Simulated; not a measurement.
**AlBr2H: density, localisation and related maps**

```xyz
4

Br   -2.1236    0.1077   -0.6996
Al    0.0894    0.1569   -0.0030
Br    1.1031   -1.8657    0.6462
H     0.9866    1.5408    0.0361
```

Not at a stationary point (largest force 1.2 eV/Å).

These are results of SCF PBE0, Gaussian basis, not measurements.

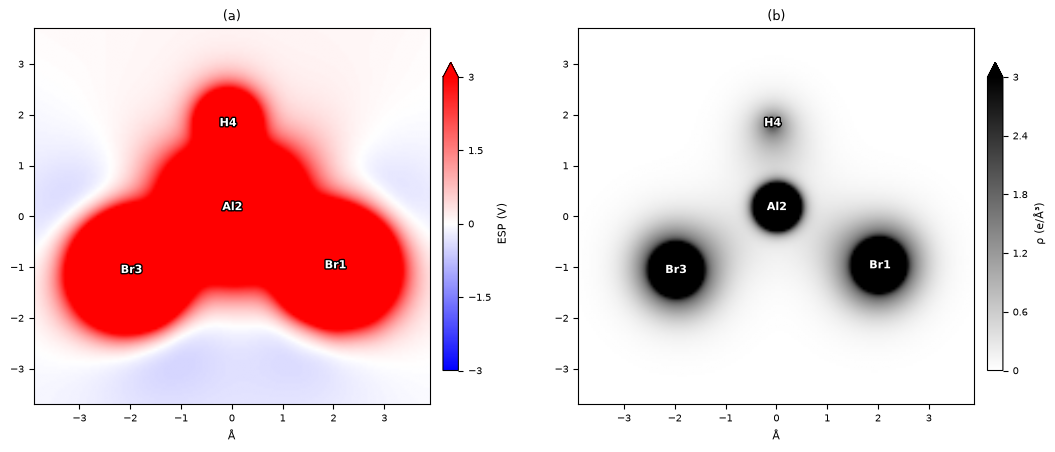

Figure 1. (a) electrostatic potential; (b) total electron density on the molecular plane.

What do the fields say about this system?

Answer. The plane passes through Br, Al and H nuclei.
Al–Br (2.32 Å): ρ is about 0.59 e/Å³ halfway.
Al–H (1.65 Å): the density is about 0.5 e/Å³ at the midpoint.
In this plane, outside the dense part of the molecule, the potential is most negative (−0.5 V) near Br1 and Br3.

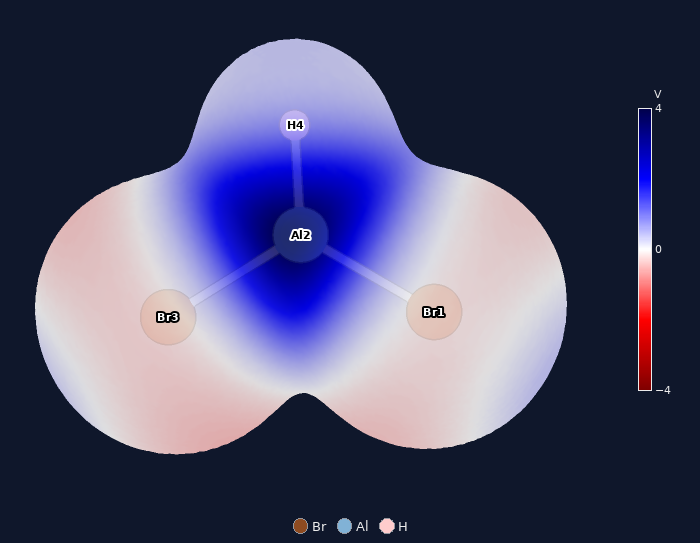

Figure 2. The electrostatic potential painted on the density surface at 0.002 e/bohr³, seen across its widest extent; red is negative and blue positive.

Which sites attract a positive test charge, and which a negative one?

Answer. A positive charge is drawn to the negative regions and a negative charge to the positive ones. The most negative region (about −0.5 V, or −12 kcal/mol for a unit charge) lies over Br3, the most positive (about +3.9 V, or +90 kcal/mol for a unit charge) over Al2. Br1 shows a σ-hole: about +0.4 V, or +9 kcal/mol for a unit charge at the tip opposite its bond, against about −0.2 V on its flanks. Br3 shows a σ-hole: about +0.3 V, or +7 kcal/mol for a unit charge at the tip opposite its bond, against about −0.3 V, or −7 kcal/mol for a unit charge on its flanks.

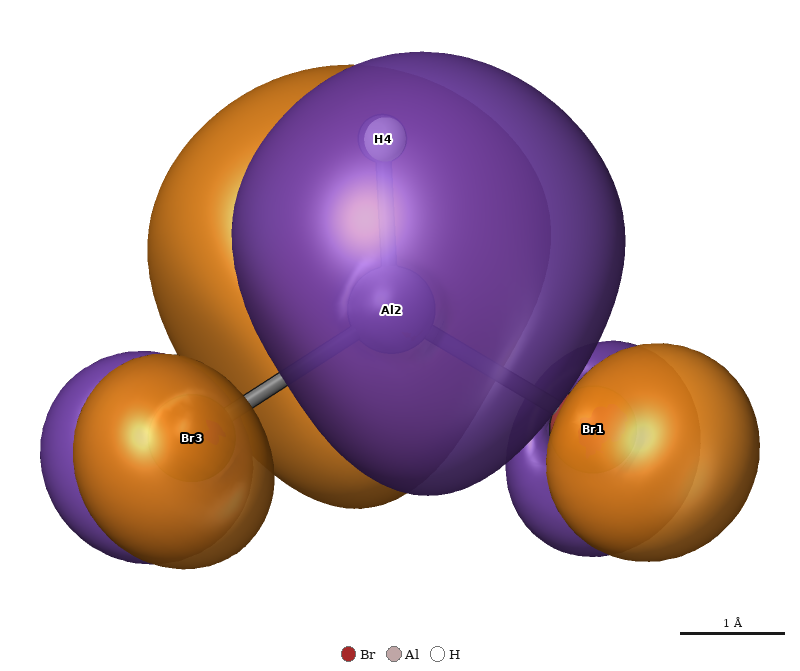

Figure 3. The LUMO at ±0.05 Å⁻³ᐟ² (orange and purple are the two phases), seen at a tilt.

Describe this orbital and give its energy.

Answer. It lies mainly on Al2 (about 70 %), Br1 (about 10 %) and Br3 (about 10 %); it changes sign across the molecular plane (π type). Its energy is −1.98 eV.

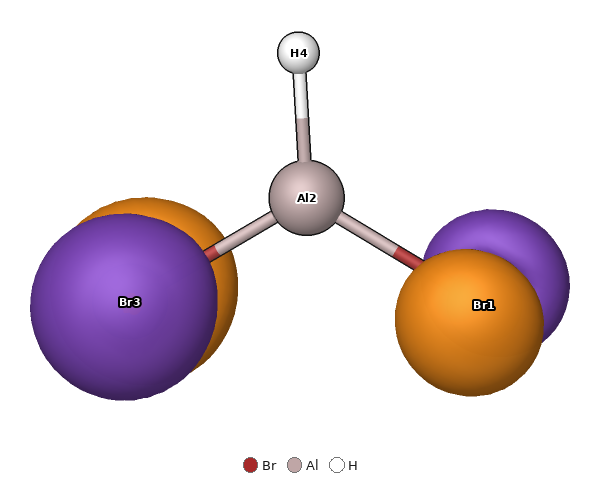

Figure 4. The HOMO−1 at ±0.15 Å⁻³ᐟ² (orange and purple are the two phases), seen at a tilt.

Where does this orbital lie, and at what energy?

Answer. It lies mainly on Br1 (about 45 %) and Br3 (about 45 %); it changes sign across the molecular plane (π type). Its energy is −8.82 eV.

The run behind this (4 atoms in its input) needed 5.7 s of wall time on one thread of Arm Neoverse V2. The host was shared with other jobs. The program was a development build.
